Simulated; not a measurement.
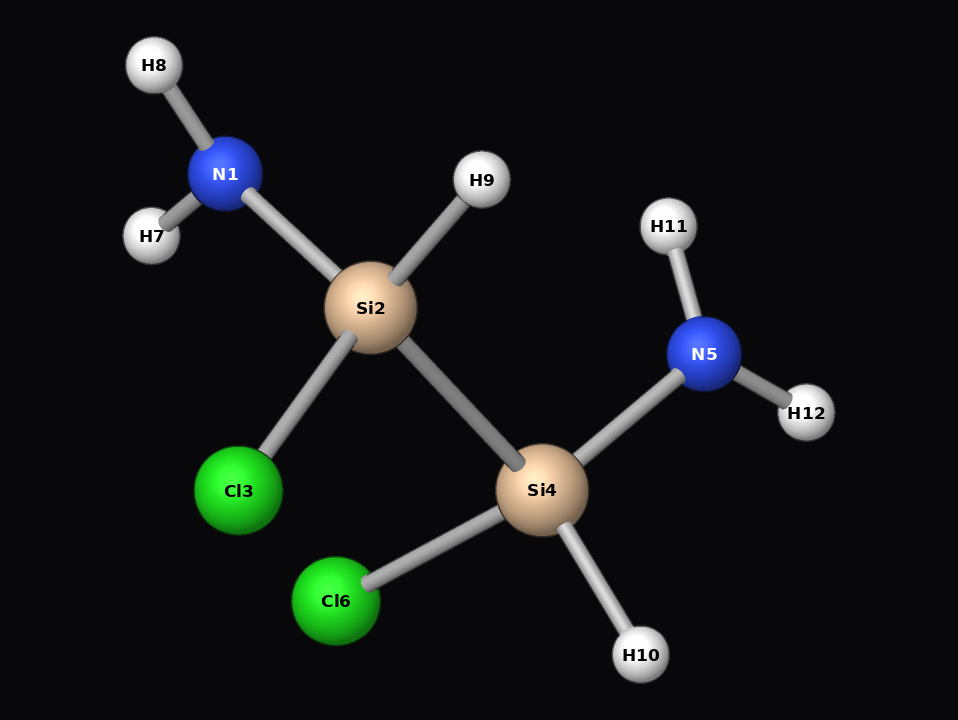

The questions are on Mulliken charges. The computed structure is the end point of a PBE0-D4/def2-TZVP optimisation. No frequency run is at hand to confirm it as a minimum. Method: RKS B3LYP-D4/def2-TZVPP.

Give the Mulliken charges atom by atom.

| atom | value (e) |
| --- | --- |
| N1 | −0.39 |
| Si2 | 0.44 |
| Cl3 | −0.27 |
| Si4 | 0.44 |
| N5 | −0.38 |
| Cl6 | −0.28 |
| H7 | 0.15 |
| H8 | 0.14 |
| H9 | −0.07 |
| H10 | −0.06 |
| H11 | 0.14 |
| H12 | 0.14 |

Mulliken values depend strongly on the basis set and can even reverse the polarity of a bond.

Cost: the B3LYP-D4/def2-TZVPP single point behind this (12 atoms in its input) needed 7 s of wall time on one NVIDIA H100 GPU, with 2 threads of AMD EPYC 7R13. The host and GPU were shared, and the program was a development build.
